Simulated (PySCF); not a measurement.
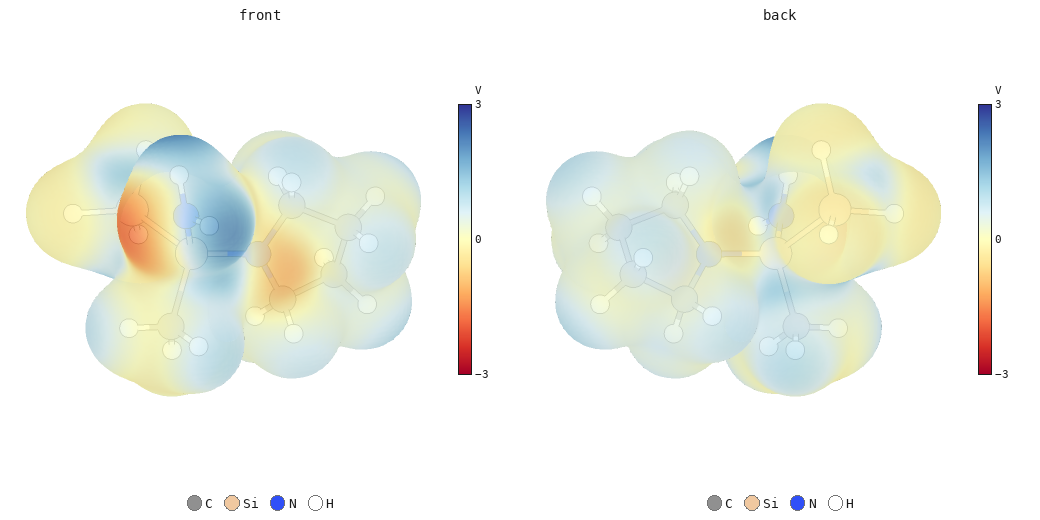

*C₅H₁₆N₂Si₂. The electrostatic potential painted on the density surface at 0.004 e/bohr³, seen from the front and from behind; red is negative and blue positive.*

Geometry: PBE0-D3(BJ)/def2-SVP.

Theory: PBE0/pcSseg-1, SCF density, gas phase, non-relativistic (PySCF).

Input file:

```
{"job": {"kind": "nmr", "xc": "PBE0", "basis": "pcSseg-1"}, "charge": 0, "multiplicity": 1}
C     -2.062382     0.477947     1.613424
Si    -1.310840     0.389577    -0.100671
N     -1.700848     1.806815    -1.019186
Si    -2.211076    -1.408212    -1.329754
N      0.406014     0.180346     0.104318
C      1.353914     0.336413    -0.986667
C      2.709428     0.308104    -0.291544
C      2.476764    -0.727231     0.803262
C      1.046034    -0.433569     1.262798
H     -3.151388     0.616301     1.538418
H     -1.870453    -0.440891     2.188371
H     -1.644284     1.326538     2.178808
H     -1.743502     1.761751    -2.030248
H     -1.380981     2.719446    -0.710920
H     -1.696574    -1.403281    -2.740046
H     -1.794474    -2.712411    -0.717483
H     -3.708474    -1.400722    -1.403350
H      1.173432     1.274334    -1.538029
H      1.292980    -0.488072    -1.729864
H      2.921257     1.294441     0.153728
H      3.539100     0.055773    -0.968246
H      2.532302    -1.739836     0.370965
H      3.206519    -0.677837     1.624699
H      1.045099     0.252929     2.131539
H      0.539116    -1.358974     1.593187
```

Launched as:

```sh
OMP_NUM_THREADS=1 python probes_run.py task.json out
```

Question: Describe the electrostatic potential map.

Answer: The most negative region (about −1.6 V, or −37 kcal/mol for a unit charge) lies over N3, the most positive (about +2.0 V, or +46 kcal/mol for a unit charge) over H13 and H14. N3 is a likely acceptor of a hydrogen bond.

Timing: the PBE0/pcSseg-1 NMR shielding run behind this (25 atoms in its input) took 83 s of wall time on one thread of Arm Neoverse V2, with a peak memory of 1.3 GiB. The host was shared with other jobs.
